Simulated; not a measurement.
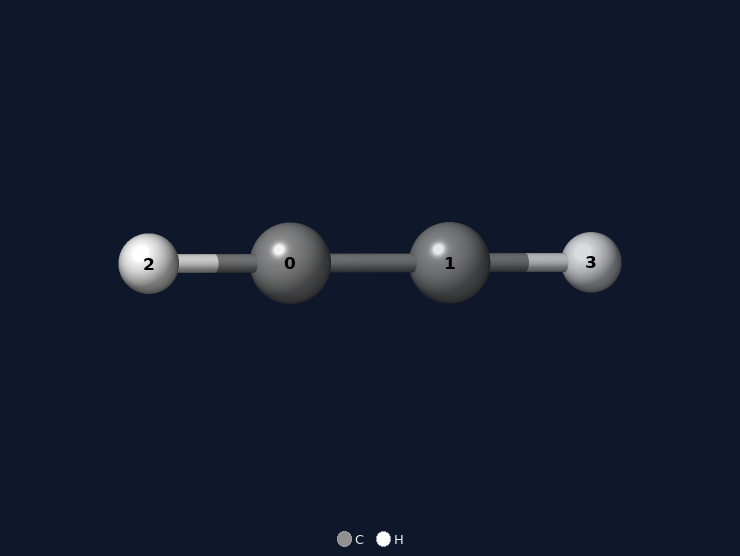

The structure as it stands in the input. Atoms are numbered from 0, in the order of the input.

Input:

```yaml
crystal:
  periodic: [false, false, false]
  atoms:
    - {symbol: C, position_ang: [0.155539, -0.542087, 0.200394]}
    - {symbol: C, position_ang: [-0.155544, 0.542081, -0.200394]}
    - {symbol: H, position_ang: [0.432220, -1.506459, 0.556921]}
    - {symbol: H, position_ang: [-0.432214, 1.506456, -0.556922]}
basis:
  gaussian: {orbitals: "6-31G*"}
hamiltonian: {xc: {name: PBE}}
md: {timestep: 1 fs, n_steps: 20, ensemble: nvt_nose_hoover, temperature: 700, initial_velocities: maxwell_boltzmann, seed: 692}
```

It was started with:

```sh
dft run in.yaml --threads 2 --pin off --events-out ev --progress --plain --max-ram 32768MiB --backend cpu
```

What the program printed (its end):

```
mean field -2101.07733343 eV, -77.2131678422 hartree, gradient 2.1e-5 eV, S^2 0.000000; 0 other end points of the search recorded, 0 dependent functions left out
the calculation of the forces begins
reference -2101.07734978 eV, -77.2131684431 hartree; 7, 7 occupied and 27, 27 virtual orbitals, 414 factors
md step    19: t =    19.00 fs  T =   641.3 K  F+E_penalty+E_count = -2101.07733343 eV  E_kin = 0.165789 eV  conserved = -2100.91283665 eV  (24 SCF iters)
these checks for a lower state are left out or cut short: starts, cluster_reference, orbital_swaps, neighbouring_geometries, increment
414 factors; their error is unknown
mean field -2101.03883247 eV, -77.2117529579 hartree, gradient 2.4e-5 eV, S^2 0.000000; 0 other end points of the search recorded, 0 dependent functions left out
the calculation of the forces begins
reference -2101.03884896 eV, -77.2117535640 hartree; 7, 7 occupied and 27, 27 virtual orbitals, 414 factors
414 factors; their error is unknown
mean field -2101.03883247 eV, -77.2117529579 hartree, gradient 2.4e-5 eV, S^2 0.000000; 1 other end points of the search recorded, 0 dependent functions left out
the calculation of the forces begins
reference -2101.03884896 eV, -77.2117535640 hartree; 7, 7 occupied and 27, 27 virtual orbitals, 414 factors
md step    20: t =    20.00 fs  T =   513.8 K  F+E_penalty+E_count = -2101.03883247 eV  E_kin = 0.132816 eV  conserved = -2100.90756641 eV  (22 SCF iters)
Total energy: -2101.03884896 eV, -77.2117535640 hartree
Atom 0 at     0.128803    -0.554953     0.225075 Å, force     0.730235    -0.559183    -0.138809 eV/Å
Atom 1 at    -0.133770     0.553162    -0.223869 Å, force    -0.551210     0.622334     0.096661 eV/Å
Atom 2 at     0.591066    -1.531813     0.478045 Å, force    -0.653269     1.022935    -0.182397 eV/Å
Atom 3 at    -0.531929     1.553074    -0.492416 Å, force     0.474244    -1.086085     0.224545 eV/Å
Dipole moment:     0.012237     0.007268    -0.004183 e Å
```

The calculation finished and met its thresholds.

The run behind this (4 atoms in its input) took 7.5 s of wall time on 2 threads (processor not recorded). The program was a development build.
